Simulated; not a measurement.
## CH₄BClO: geometry relaxation

The run: geometry relaxation of CH₄BClO. Method and program: RKS r2SCAN/def2-mTZVP.

The input holds or restrains some coordinates. It belongs to a series of runs on one base structure; here: pulled along the bonds that form and break, towards end B.

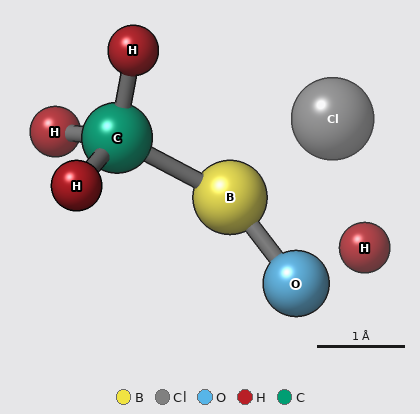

*The starting structure (ball-and-stick view, seen at a tilt).*

Bond lengths as drawn: B–C 1.55 Å, B–O 1.27 Å and C–H 1.09 Å.

The input
```yaml
crystal:
  periodic: [false, false, false]
  atoms:
    - { symbol: B, position_ang: [-0.1665, -0.4007, -0.1865] }
    - { symbol: Cl, position_ang: [1.396, -0.6477, -1.6742] }
    - { symbol: O, position_ang: [-0.8098, -1.4499, -0.5021] }
    - { symbol: H, position_ang: [0.0317, -1.7242, -1.4143] }
    - { symbol: C, position_ang: [-0.1225, 0.8224, 0.7645] }
    - { symbol: H, position_ang: [0.8044, 0.8492, 1.3319] }
    - { symbol: H, position_ang: [-0.1844, 1.7555, 0.21] }
    - { symbol: H, position_ang: [-0.9488, 0.7954, 1.4707] }
basis:
  gaussian: { orbitals: def2-mTZVP }
hamiltonian:
  xc: r2scan
relax:
  f_tol: 0.15
  max_steps: 25
  restrain:
    - { distance: [3, 1], at: 1.33, k: 30.0 }
    - { distance: [0, 1], at: 3.16, k: 30.0 }
    - { distance: [3, 2], at: 2.27, k: 30.0 }
```

Run on 2 threads of Arm Neoverse V1, 24 GiB of memory available, shared host.

Launched with:
```bash
dft run input.yaml --threads 2 --pin off --max-ram 3072MiB --backend cpu --events-out ev --progress --plain --runs-dir out
```

Log
```
The last accepted step is kept in [file] (removed where the run ends without a failure and the disk answers)
Engine: dft, aarch64-unknown-linux-gnu
Functional definition: r2SCAN
  parameter k0 = 0.174
  parameter k1 = 0.065
  parameter a1 = 4.9479
  exchange = r2scan_x(k0 = k0, k1 = k1, a1 = a1)
  correlation = r2scan_c
915 factors; their error is unknown
mean field evaluation 1: about -16337.5788 eV, gradient 7.4e1 eV
mean field evaluation 2: about -16308.9121 eV, gradient 1.3e2 eV
mean field evaluation 4: about -16347.8787 eV, gradient 6.0e0 eV
mean field evaluation 8: about -16347.9628 eV, gradient 1.4e-1 eV
mean field evaluation 16: about -16347.9246 eV, gradient 2.4e-4 eV
mean field -16347.92455300 eV, -600.7751463014 hartree, gradient 7.8e-6 eV, S^2 0.000000; 0 other end points of the search recorded, 0 dependent functions left out
the calculation of the forces begins
reference -16347.92456378 eV, -600.7751466976 hartree; 20, 20 occupied and 76, 76 virtual orbitals, 915 factors
relax step   1: F+E_penalty+E_count = -16347.92455300 eV  Δ(F+E_penalty+E_count) = +0.000e0 eV  max|allowed force component| = 1.987e0 eV/Å  E_restraint = 32.36226429 eV  max|allowed force component, restraints' pulls added| = 2.809e1 eV/Å  Δτ_max = 0.0000 Å  (30 SCF iters, accepted)
  distance H 3 - Cl 1 = 1.7572 Å
  distance B 0 - Cl 1 = 2.1716 Å
  distance H 3 - O 2 = 1.2710 Å
these checks for a lower state are left out or cut short: starts, cluster_reference, orbital_swaps, neighbouring_geometries, increment
915 factors; their error is unknown
mean field -16347.48213032 eV, -600.7588875680 hartree, gradient 1.1e-5 eV, S^2 0.000000; 0 other end points of the search recorded, 0 dependent functions left out
the calculation of the forces begins
reference -16347.48214145 eV, -600.7588879768 hartree; 20, 20 occupied and 76, 76 virtual orbitals, 915 factors
relax step   2: F+E_penalty+E_count = -16347.48213032 eV  Δ(F+E_penalty+E_count) = +4.424e-1 eV  max|allowed force component| = 2.009e0 eV/Å  E_restraint = 14.94828054 eV  max|allowed force component, restraints' pulls added| = 2.226e1 eV/Å  Δτ_max = 0.1949 Å  (37 SCF iters, accepted)
  distance H 3 - Cl 1 = 1.6223 Å
  distance B 0 - Cl 1 = 2.4922 Å
  distance H 3 - O 2 = 1.5879 Å
these checks for a lower state are left out or cut short: starts, cluster_reference, orbital_swaps, neighbouring_geometries, increment
915 factors; their error is unknown
mean field evaluation 32: about -16347.8847 eV, gradient 3.5e-1 eV
mean field -16347.88492818 eV, -600.7736901161 hartree, gradient 9.2e-6 eV, S^2 0.000000; 0 other end points of the search recorded, 0 dependent functions left out
the calculation of the forces begins
reference -16347.88493964 eV, -600.7736905373 hartree; 20, 20 occupied and 76, 76 virtual orbitals, 915 factors
relax step   3: F+E_penalty+E_count = -16347.88492818 eV  Δ(F+E_penalty+E_count) = -4.028e-1 eV  max|allowed force component| = 2.353e0 eV/Å  E_restraint = 4.97305584 eV  max|allowed force component, restraints' pulls added| = 1.303e1 eV/Å  Δτ_max = 0.1950 Å  (37 SCF iters, accepted)
  distance H 3 - Cl 1 = 1.4603 Å
  distance B 0 - Cl 1 = 2.7438 Å
  distance H 3 - O 2 = 1.8941 Å
these checks for a lower state are left out or cut short: starts, cluster_reference, orbital_swaps, neighbouring_geometries, increment
915 factors; their error is unknown
mean field -16348.20353266 eV, -600.7853986150 hartree, gradient 8.7e-6 eV, S^2 0.000000; 0 other end points of the search recorded, 0 dependent functions left out
the calculation of the forces begins
reference -16348.20354439 eV, -600.7853990461 hartree; 20, 20 occupied and 76, 76 virtual orbitals, 915 factors
relax step   4: F+E_penalty+E_count = -16348.20353266 eV  Δ(F+E_penalty+E_count) = -3.186e-1 eV  max|allowed force component| = 7.813e-1 eV/Å  E_restraint = 0.36256605 eV  max|allowed force component, restraints' pulls added| = 3.199e0 eV/Å  Δτ_max = 0.1949 Å  (38 SCF iters, accepted)
  distance H 3 - Cl 1 = 1.3099 Å
  distance B 0 - Cl 1 = 3.0282 Å
  distance H 3 - O 2 = 2.1901 Å
these checks for a lower state are left out or cut short: starts, cluster_reference, orbital_swaps, neighbouring_geometries, increment
915 factors; their error is unknown
mean field -16348.34765595 eV, -600.7906950481 hartree, gradient 1.4e-5 eV, S^2 0.000000; 0 other end points of the search recorded, 0 dependent functions left out
the calculation of the forces begins
reference -16348.34766777 eV, -600.7906954826 hartree; 20, 20 occupied and 76, 76 virtual orbitals, 915 factors
relax step   5: F+E_penalty+E_count = -16348.34765595 eV  Δ(F+E_penalty+E_count) = -1.441e-1 eV  max|allowed force component| = 7.336e-1 eV/Å  E_restraint = 0.00247624 eV  max|allowed force component, restraints' pulls added| = 7.336e-1 eV/Å  Δτ_max = 0.1709 Å  (28 SCF iters, accepted)
  distance H 3 - Cl 1 = 1.3187 Å
  distance B 0 - Cl 1 = 3.1626 Å
  distance H 3 - O 2 = 2.2755 Å
these checks for a lower state are left out or cut short: starts, cluster_reference, orbital_swaps, neighbouring_geometries, increment
915 factors; their error is unknown
mean field -16348.40155533 eV, -600.7926758138 hartree, gradient 1.3e-5 eV, S^2 0.000000; 0 other end points of the search recorded, 0 dependent functions left out
the calculation of the forces begins
reference -16348.40156726 eV, -600.7926762522 hartree; 20, 20 occupied and 76, 76 virtual orbitals, 915 factors
relax step   6: F+E_penalty+E_count = -16348.40155533 eV  Δ(F+E_penalty+E_count) = -5.390e-2 eV  max|allowed force component| = 7.208e-1 eV/Å  E_restraint = 0.00271868 eV  max|allowed force component, restraints' pulls added| = 7.700e-1 eV/Å  Δτ_max = 0.1928 Å  (30 SCF iters, accepted)
  distance H 3 - Cl 1 = 1.3272 Å
  distance B 0 - Cl 1 = 3.1706 Å
  distance H 3 - O 2 = 2.2779 Å
these checks for a lower state are left out or cut short: starts, cluster_reference, orbital_swaps, neighbouring_geometries, increment
915 factors; their error is unknown
mean field evaluation 64: about -16348.4347 eV, gradient 8.8e-6 eV
mean field -16348.43469298 eV, -600.7938935998 hartree, gradient 9.5e-6 eV, S^2 0.000000; 0 other end points of the search recorded, 0 dependent functions left out
the calculation of the forces begins
reference -16348.43470485 eV, -600.7938940361 hartree; 20, 20 occupied and 76, 76 virtual orbitals, 915 factors
relax step   7: F+E_penalty+E_count = -16348.43469298 eV  Δ(F+E_penalty+E_count) = -3.314e-2 eV  max|allowed force component| = 2.571e-1 eV/Å  E_restraint = 0.00375452 eV  max|allowed force component, restraints' pulls added| = 1.657e-1 eV/Å  Δτ_max = 0.1450 Å  (31 SCF iters, accepted)
  distance H 3 - Cl 1 = 1.3146 Å
  distance B 0 - Cl 1 = 3.1623 Å
  distance H 3 - O 2 = 2.2675 Å
these checks for a lower state are left out or cut short: starts, cluster_reference, orbital_swaps, neighbouring_geometries, increment
915 factors; their error is unknown
mean field -16348.43551048 eV, -600.7939236426 hartree, gradient 8.9e-6 eV, S^2 0.000000; 0 other end points of the search recorded, 0 dependent functions left out
the calculation of the forces begins
reference -16348.43552234 eV, -600.7939240782 hartree; 20, 20 occupied and 76, 76 virtual orbitals, 915 factors
relax step   8: F+E_penalty+E_count = -16348.43551048 eV  Δ(F+E_penalty+E_count) = -8.175e-4 eV  max|allowed force component| = 2.810e-1 eV/Å  E_restraint = 0.00312471 eV  max|allowed force component, restraints' pulls added| = 3.777e-2 eV/Å  Δτ_max = 0.0563 Å  (32 SCF iters, accepted)
  distance H 3 - Cl 1 = 1.3163 Å
  distance B 0 - Cl 1 = 3.1632 Å
  distance H 3 - O 2 = 2.2670 Å
```

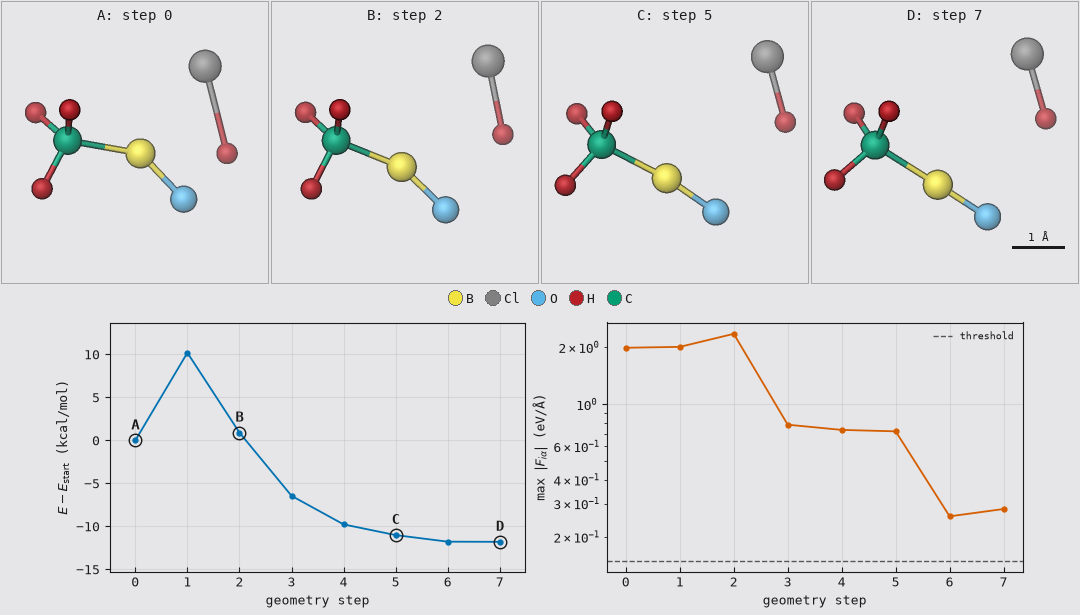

*Frames of the restrained relaxation (ball-and-stick view, seen at a tilt) above the curves, on which the letters mark them (the first geometry is step 0 here and step 1 in the log).*

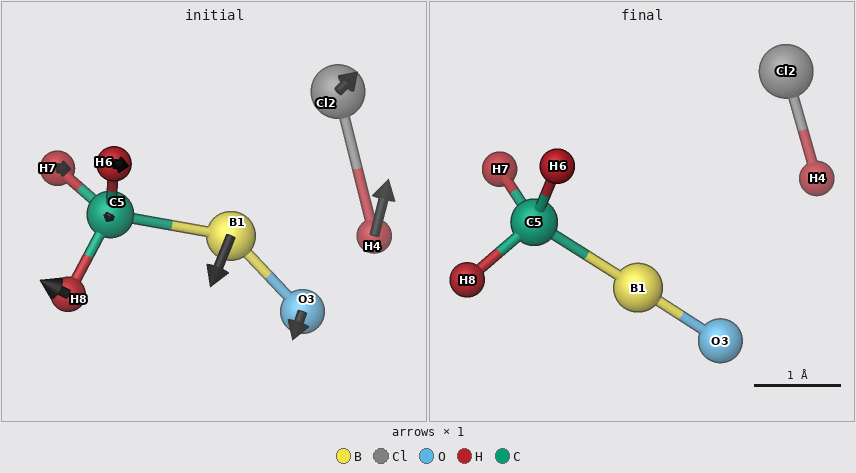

*Before (left) and after (right) the restrained relaxation, at one scale (ball-and-stick view, seen at a tilt). The black arrows give the displacements, at true length.*

Over 7 geometry steps the energy falls by 11.8 kcal/mol. The largest force component goes from 2 to 0.28 eV/Å. The largest move after the best rigid fit is that of H4, 0.70 Å. By element the largest moves are H 0.70 Å, B 0.66 Å, O 0.37 Å, Cl 0.35 Å, C 0.11 Å. Among the contacts that change: Cl2–H4 1.757 → 1.316 Å, B1–O3 1.271 → 1.215 Å, B1–C5 1.550 → 1.524 Å, C5–H6 1.087 → 1.092 Å. New bonds form: Cl2–H4 (1.76 → 1.32 Å). Among the angles that change: O3–B1–C5 144.9° → 179.4°. (Atoms are counted from 1 in the order of the input.)

```
915 factors; their error is unknown
mean field -16348.43551048 eV, -600.7939236426 hartree, gradient 9.0e-6 eV, S^2 0.000000; 1 other end points of the search recorded, 0 dependent functions left out
the calculation of the forces begins
reference -16348.43552234 eV, -600.7939240782 hartree; 20, 20 occupied and 76, 76 virtual orbitals, 915 factors
Total energy: -16348.43552234 eV, -600.7939240782 hartree
Atom 0 at    -0.702832    -0.471362     0.204284 Å, force    -0.092751    -0.002291     0.074384 eV/Å
Atom 1 at     1.611217    -0.739699    -1.935552 Å, force    -0.225337    -0.280977    -0.039008 eV/Å
Atom 2 at    -1.113320    -1.504298    -0.286708 Å, force     0.086490     0.017840    -0.056946 eV/Å
Atom 3 at     0.603708    -1.569467    -1.765465 Å, force     0.242196     0.265427     0.011910 eV/Å
Atom 4 at    -0.199650     0.823934     0.829751 Å, force    -0.037768    -0.008092     0.025437 eV/Å
Atom 5 at     0.813019     0.693363     1.216055 Å, force     0.022642    -0.004293     0.011746 eV/Å
Atom 6 at    -0.168887     1.621709     0.085078 Å, force    -0.002282     0.017652    -0.016409 eV/Å
Atom 7 at    -0.843156     1.145820     1.652556 Å, force     0.006810    -0.005266    -0.011113 eV/Å
Dipole moment:     0.011086     0.478748     0.376718 e Å
```

Trajectory as extended XYZ (Å, eV, eV/Å), 8 frames, from step=1 to step=8
```
8
Properties=species:S:1:pos:R:3:forces:R:3 step=1 energy=-16347.92455
B    -0.1665   -0.4007   -0.1865    1.3978   1.2427  -0.1467
Cl    1.3960   -0.6477   -1.6742   -0.2384   0.2862   0.4269
O    -0.8098   -1.4499   -0.5021    0.4981  -1.9328  -1.9572
H     0.0317   -1.7242   -1.4143   -1.6974   0.7446   1.9872
C    -0.1225    0.8224    0.7645    0.0068  -0.4087  -0.3226
H     0.8044    0.8492    1.3319    0.1969  -0.0120   0.0577
H    -0.1844    1.7555    0.2100    0.0218   0.1522  -0.1430
H    -0.9488    0.7954    1.4707   -0.1857  -0.0722   0.0976
8
Properties=species:S:1:pos:R:3:forces:R:3 step=2 energy=-16347.48213
B    -0.2894   -0.3837   -0.0714   -1.3143  -2.0088  -0.5309
Cl    1.4702   -0.7305   -1.8020   -1.5380  -1.2901   0.2316
O    -0.9123   -1.4362   -0.4067    1.3937   0.8227  -0.4815
H     0.1925   -1.6894   -1.5188    1.1191   1.6243   0.3774
C    -0.1298    0.8343    0.7803    0.6051   0.5874  -0.0273
H     0.8068    0.8483    1.3328    0.1188  -0.0158   0.0957
H    -0.1847    1.7574    0.2079   -0.0361   0.1409  -0.0792
H    -0.9531    0.7997    1.4779   -0.3484   0.1394   0.4142
8
Properties=species:S:1:pos:R:3:forces:R:3 step=3 energy=-16347.88493
B    -0.4070   -0.3835    0.0258   -1.4747  -2.3526  -0.6762
Cl    1.5099   -0.8020   -1.8922   -1.7057  -1.5168   0.1881
O    -1.0006   -1.4174   -0.3190    0.9674   0.8572  -0.1059
H     0.3538   -1.6524   -1.6219    1.8678   1.5217  -0.3200
C    -0.1264    0.8440    0.7852    0.4976   0.9704   0.3656
H     0.8094    0.8478    1.3338    0.1539  -0.0722   0.1096
H    -0.1848    1.7595    0.2061   -0.0657   0.1504  -0.1278
H    -0.9542    0.8039    1.4822   -0.2406   0.4419   0.5666
8
Properties=species:S:1:pos:R:3:forces:R:3 step=4 energy=-16348.20353
B    -0.5413   -0.3994    0.1238    0.1498  -0.2177  -0.2954
Cl    1.5653   -0.8772   -1.9984   -0.0350  -0.1378  -0.0819
O    -1.0878   -1.4131   -0.2437   -0.0870  -0.6594  -0.4603
H     0.5158   -1.6108   -1.7221    0.0972   0.0850  -0.0131
C    -0.1257    0.8610    0.7980   -0.1207   0.2168   0.2641
H     0.8147    0.8450    1.3364    0.1356  -0.1519   0.0689
H    -0.1863    1.7639    0.2017   -0.0865   0.0837  -0.1628
H    -0.9546    0.8307    1.5043   -0.0533   0.7813   0.6805
8
Properties=species:S:1:pos:R:3:forces:R:3 step=5 energy=-16348.34766
B    -0.6202   -0.4493    0.1512    0.1597   0.5118   0.2798
Cl    1.6301   -0.8578   -2.0332   -0.3280  -0.2717   0.0467
O    -1.1348   -1.4743   -0.2503    0.2427  -0.0238  -0.2203
H     0.5684   -1.5887   -1.7550    0.3064   0.2226  -0.0681
C    -0.1534    0.8615    0.8215   -0.7336  -0.6473   0.0918
H     0.8230    0.8049    1.3011   -0.0043  -0.1223  -0.0215
H    -0.1788    1.7318    0.1667   -0.0482  -0.0565  -0.0786
H    -0.9342    0.9720    1.5981    0.4054   0.3872  -0.0299
8
Properties=species:S:1:pos:R:3:forces:R:3 step=6 energy=-16348.40156
B    -0.5986   -0.4045    0.1686   -0.5724  -0.7208  -0.1112
Cl    1.6087   -0.8973   -2.0533   -0.4315  -0.4642  -0.0156
O    -1.0319   -1.4412   -0.3105    0.3485   0.4282   0.0607
H     0.5910   -1.7318   -1.8822    0.4736   0.5092   0.0165
C    -0.2062    0.8758    0.8768   -0.1796   0.2114   0.3274
H     0.7864    0.7986    1.3239    0.0177   0.0276   0.0104
H    -0.2105    1.7269    0.1934    0.0199   0.0294   0.0066
H    -0.9388    1.0736    1.6832    0.3237  -0.0207  -0.2948
8
Properties=species:S:1:pos:R:3:forces:R:3 step=7 energy=-16348.43469
B    -0.6793   -0.4578    0.1943   -0.1124   0.0468   0.1328
Cl    1.6078   -0.7821   -1.9652   -0.1859  -0.2538  -0.0494
O    -1.0897   -1.4897   -0.2968    0.0730  -0.0402  -0.0926
H     0.6037   -1.6142   -1.7996    0.2121   0.2571   0.0295
C    -0.2029    0.8366    0.8425   -0.1657  -0.0007   0.1353
H     0.8031    0.7247    1.2423    0.1260  -0.0437   0.0485
H    -0.1774    1.6486    0.1178   -0.0140   0.0824  -0.1025
H    -0.8652    1.1339    1.6648    0.0668  -0.0479  -0.1015
8
Properties=species:S:1:pos:R:3:forces:R:3 step=8 energy=-16348.43551
B    -0.7028   -0.4714    0.2043   -0.0928  -0.0023   0.0744
Cl    1.6112   -0.7397   -1.9356   -0.2253  -0.2810  -0.0390
O    -1.1133   -1.5043   -0.2867    0.0865   0.0178  -0.0569
H     0.6037   -1.5695   -1.7655    0.2422   0.2654   0.0119
C    -0.1996    0.8239    0.8298   -0.0378  -0.0081   0.0254
H     0.8130    0.6934    1.2161    0.0226  -0.0043   0.0117
H    -0.1689    1.6217    0.0851   -0.0023   0.0177  -0.0164
H    -0.8432    1.1458    1.6526    0.0068  -0.0053  -0.0111
```

Key numbers

```csv
quantity,value
outcome,converged under the restraints of the input
total energy,−16348.4355 eV
mean-field energy,−16348.4355 eV
"largest force (length of the vector) at the end, held atoms and coordinates included",0.362 eV/Å
wall time,23 s (CPU time 45 s)
peak memory,0.18 GiB
```
